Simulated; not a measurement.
# Band structure of GaN

A single layer of GaN with a hexagonal cell, flat, with a = 3.212 Å in the plane. The bands below were calculated with the PBE functional (a plane-wave cutoff of 420 eV and 12 × 12 × 1 k-points). Dots are the computed points. Zero is the top of the valence band.

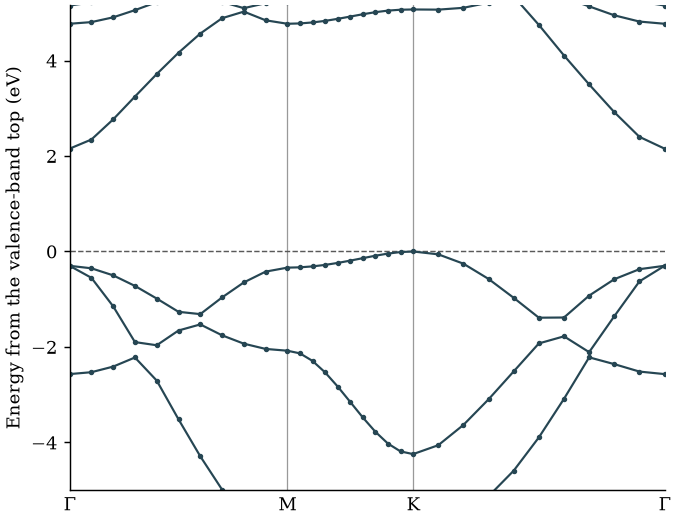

Along this path the valence-band top lies at K and the conduction-band bottom at Γ. The gap between them is 2.15 eV and indirect; the smallest vertical gap is 2.45 eV, at Γ. Gaps from PBE tend to fall short of measured ones, often by a third or more.

| point | highest filled (eV) | lowest empty (eV) | difference (eV) |
| --- | --- | --- | --- |
| Γ | −0.30 | 2.15 | 2.45 |
| M | −0.34 | 4.77 | 5.11 |
| K | 0.00 | 5.07 | 5.07 |

Run time: 7.2 s on 12 threads of Intel Xeon 6975P-C (Granite Rapids), shared host (SCF and bands, PBE, GaN, 2 atoms, k-mesh 12×12×1, cutoff 420 eV).
